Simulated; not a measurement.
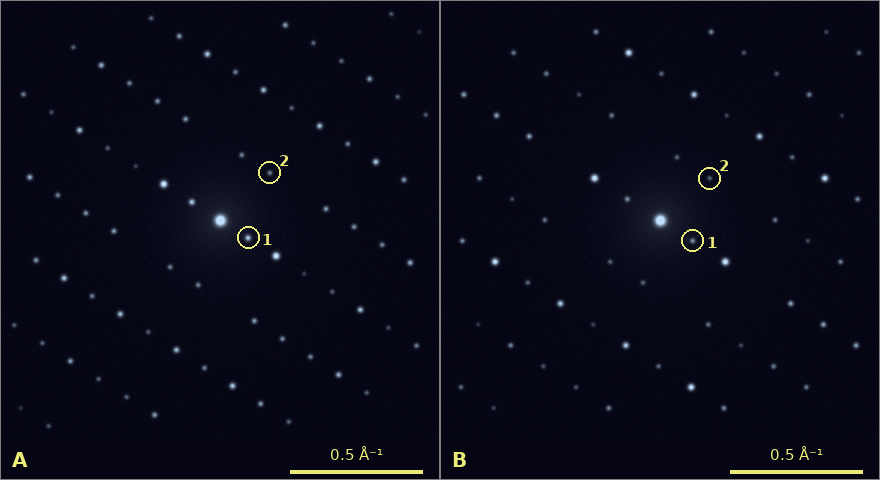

Kinematic electron diffraction patterns (200 kV, B = 0.5 Å², same scale) along [111] of the run's own cell, for the start and the end of one relaxation of Sr3Ru with DFT PBE, scalar-relativistic, plane waves, PAW. k mesh 6×6×8. The start is a generated model structure, and the relaxation ends in the nearest stationary point of its symmetry, not necessarily the ground state. Spot 1 is -1 1 0 and spot 2 is -1 0 1 in both.

Start structure:

```yaml
crystal:
  lattice:
    - [7.81644, 0.00000, 0.00000]
    - [-3.90822, 6.76924, 0.00000]
    - [0.00000, 0.00000, 5.03996]
  atoms:
    - { symbol: Sr, position: [0.81223, 0.62447, 0.25000] }
    - { symbol: Sr, position: [0.18777, 0.81223, 0.75000] }
    - { symbol: Sr, position: [0.37553, 0.18777, 0.25000] }
    - { symbol: Sr, position: [0.18777, 0.37553, 0.75000] }
    - { symbol: Sr, position: [0.81223, 0.18777, 0.25000] }
    - { symbol: Sr, position: [0.62447, 0.81223, 0.75000] }
    - { symbol: Ru, position: [0.33333, 0.66667, 0.25000] }
    - { symbol: Ru, position: [0.66667, 0.33333, 0.75000] }
```

Q: Which pattern belongs to the start structure, and which to the relaxed one?

A: B is the start: its cell gives d(1) = 6.769 Å, d(2) = 4.043 Å and an angle of 72.6°. A is the relaxed structure, with d(1) = 7.881 Å (+16.4 %), d(2) = 3.833 Å (-5.2 %) and 75.9°.

Q: Name reflections whose intensity changes strongly on relaxation.

A: 4 -3 -1 goes from 1.3 to 11 % of the strongest spot; 4 -4 0 goes from 17 to 2.8 % of the strongest spot; 1 -1 0 goes from 9.4 to 30 % of the strongest spot.

Q: Summarise the relaxation behind the change.

A: The volume changed by +18.0 % to 39.32 Å³ an atom; with the mean shift removed, the atoms moved by up to 0.23 Å relative to the cell; the space group stayed P6_3/mmc (No. 194); the free energy fell by 14 meV an atom. Relaxed cell: a = 9.100 Å, b = 9.100 Å, c = 4.386 Å, α = 90.00°, β = 90.00°, γ = 120.00°.

The PBE cell relaxation behind this (8 atoms in its input) took 10 min of wall time on one thread of Arm Neoverse V1, with a peak memory of 0.75 GiB. Command: `dft run input.yaml --threads 1 --pin off --max-ram 2560MiB --backend cpu --events-out ev --progress --plain --runs-dir out`. The host was shared with other jobs. The program was a development build.
